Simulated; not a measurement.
# Layer-resolved density of states of nine layers of HfO₂(110)

The density of states of nine layers of HfO₂(110), projected onto the atoms of each layer (PBE, 8 × 6 k-points in the plane). Symbols along the top name the layers, the dashed line is the valence edge. The brightest or darkest 1 % of values share one colour.

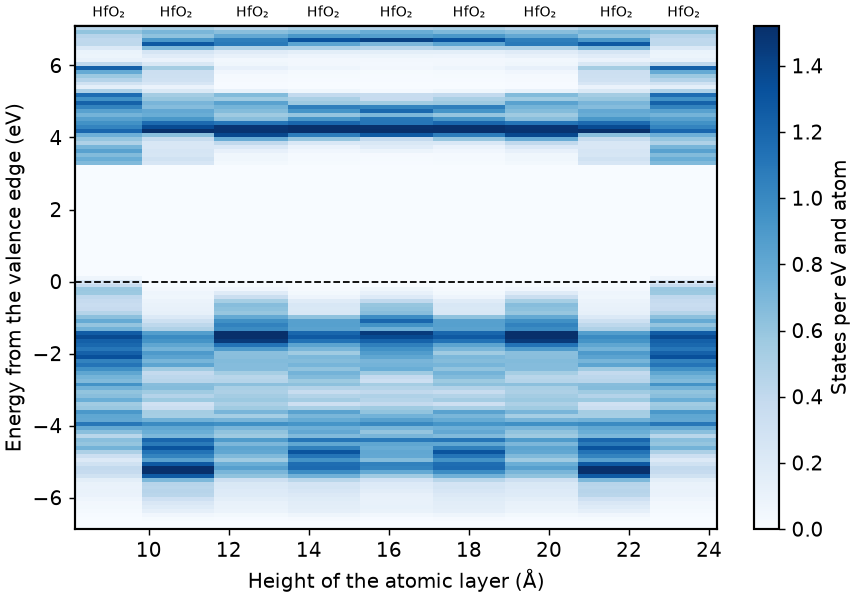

On this mesh of k-points the gap is 3.12 eV, and no layer has states in it. Spin–orbit coupling is left out.

Values given without a source come from calculations.

Measured cost: 16 min on 8 threads of Arm Neoverse N1, shared host (relaxation of atoms and DOS, PBE, HfO2, 27 atoms, k-mesh 8×6×1, cutoff 420 eV).
